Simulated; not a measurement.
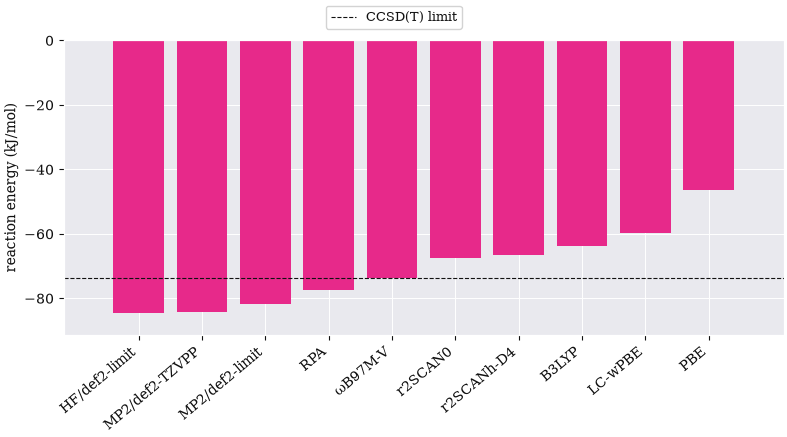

Electronic reaction energy of C₂H₉FSi₂ (C[SiH](C)[SiH2]F) + GaNH₄ ([NH2][GaH2]) → C₂H₁₀GaNSi (C[SiH](C)[NH][GaH2]) + SiH₃F (F[SiH3]) (SMILES in brackets) at several levels (functionals in def2-TZVPP unless a basis is named), isolated molecules at PBE0-D4 triple-zeta geometries, minima by their frequencies, no zero-point or thermal terms. The line is frozen-core CCSD(T) at the basis limit (MP2 extrapolated from triple and quadruple zeta, plus CCSD(T) less MP2 in a smaller set). RPA holds a correlation term that converges slowly with the basis, so part of the distance to the limit is basis error. No dispersion term is added to r2SCAN0, B3LYP, LC-wPBE and PBE. The distance of MP2/def2-TZVPP to the limit includes basis error.

**What do zero-point energy and temperature add?**

Zero-point change −4.3 kJ/mol; at 298.15 K and 1 bar the CCSD(T) limit plus thermal terms gives an enthalpy of reaction of −79.5 and a free energy of −75.2 kJ/mol (harmonic PBE0-D4 modes, ideal gas).

**Give the values.**

| level | kJ/mol | less CCSD(T) limit |
| --- | --- | --- |
| HF/def2-limit | −84.7 | −10.9 |
| MP2/def2-TZVPP | −84.2 | −10.4 |
| MP2/def2-limit | −81.6 | −7.8 |
| RPA | −77.5 | −3.7 |
| ωB97M-V | −73.8 | 0.0 |
| r2SCAN0 | −67.4 | 6.4 |
| r2SCANh-D4 | −66.4 | 7.4 |
| B3LYP | −63.8 | 10.0 |
| LC-wPBE | −59.8 | 14.0 |
| PBE | −46.5 | 27.3 |
| CCSD(T) limit | −73.8 | 0.0 |

Caveats: no scalar relativity up to krypton; outer-core shells are correlated without core-valence functions, which makes the correlated values less sure; one conformer of each flexible molecule.
